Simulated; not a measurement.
**C$_{2}$H$_{3}$Si$_{2}$ (charge −1): density, localisation and related maps**

Input

```
crystal:
  periodic: [false, false, false]
  atoms:
    - {symbol: C, position_ang: [-1.386689, 0.002255, -0.193088]}
    - {symbol: Si, position_ang: [-0.481528, -1.179637, 0.853894]}
    - {symbol: C, position_ang: [1.155970, 0.041009, 1.113338]}
    - {symbol: Si, position_ang: [0.256095, 0.657721, -0.382347]}
    - {symbol: H, position_ang: [0.995357, 0.639610, 2.010487]}
    - {symbol: H, position_ang: [2.176657, -0.359015, 1.091704]}
    - {symbol: H, position_ang: [1.060943, 0.821737, -1.666214]}
basis:
  gaussian: {orbitals: "def2-TZVPPD.json"}
total_charge: -1
hamiltonian: {xc: pbe0, dispersion: d4}
output: {orbitals: {seedname: orbitals}}
```

Launched as:

```sh
dft run in.yaml --threads 2 --pin off --events-out ev --progress --plain --max-ram 4352MiB
```

Geometry: PBE0-D4/def2-TZVPD.

Method: RKS PBE0-D4/def2-TZVPPD.

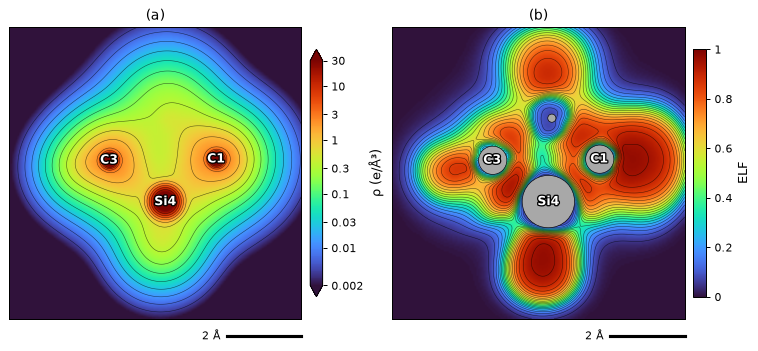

Figure 1. (a) total electron density; (b) ELF on the plane of atoms C1, Si4 and C3. Grey discs cover the atomic cores in the ELF map.

> What do the fields say about this system?

- Atoms in the plane: C and Si.
- C–Si (1.78 Å): ρ is about 1 e/Å³ halfway; the ELF peaks at about 0.85 between the atoms; a covalent bond.
- The ELF also peaks beside C1 and Si2, away from the bonds: lone-pair regions.

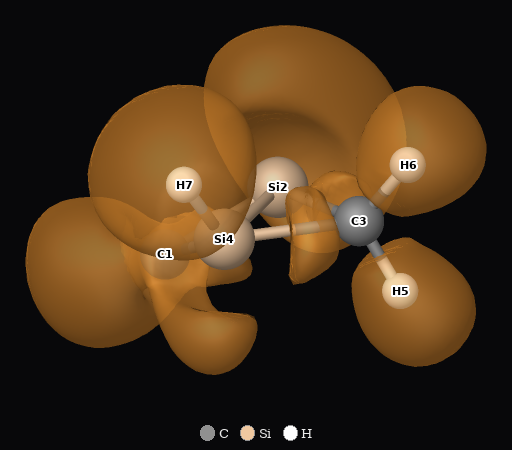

Figure 2. Isosurface of the electron localisation function at 0.8 (orange), seen from one side. Only the valence region is drawn (cores and ρ < 0.01 e/Å³ removed).

> What do the ELF domains correspond to?

The ELF exceeds this value in one region between bonded C–Si atoms (shared pairs), three regions around hydrogen nuclei, one lobe on Si, pointing away from the bonds (lone pairs) and one joined region spread over several atoms (C, Si), in which their bonds and any lone pairs are merged.


 Si–Si (2.33 Å): the ELF is about 0.50 at the midpoint.

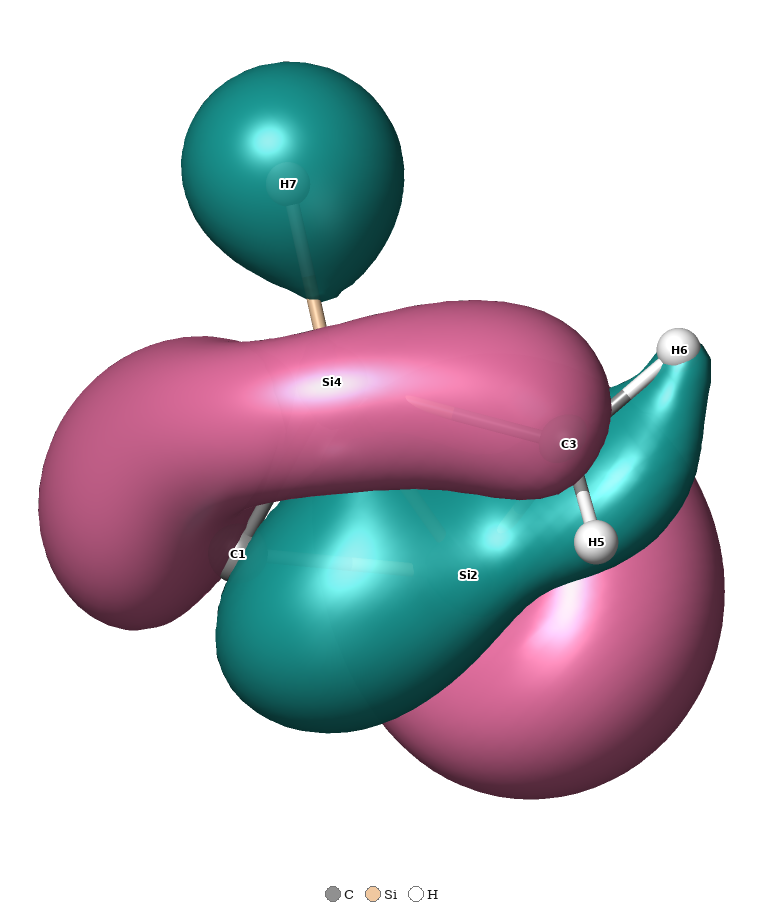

Figure 3. The HOMO−1 at ±0.08 Å⁻³ᐟ² (teal and pink are the two phases), seen at a tilt.

> Where does this orbital lie, and at what energy?

By Hirshfeld shares it lies mainly on Si2 (about 50 %), C1 (about 25 %), Si4 (about 15 %) and C3 (about 5 %). Its energy is −0.95 eV.

Time and hardware: the PBE0-D4/def2-TZVPPD run behind this (7 atoms in its input) took 4.4 s of wall time on 2 threads of Arm Neoverse V1. The host was shared, and the program was a development build.
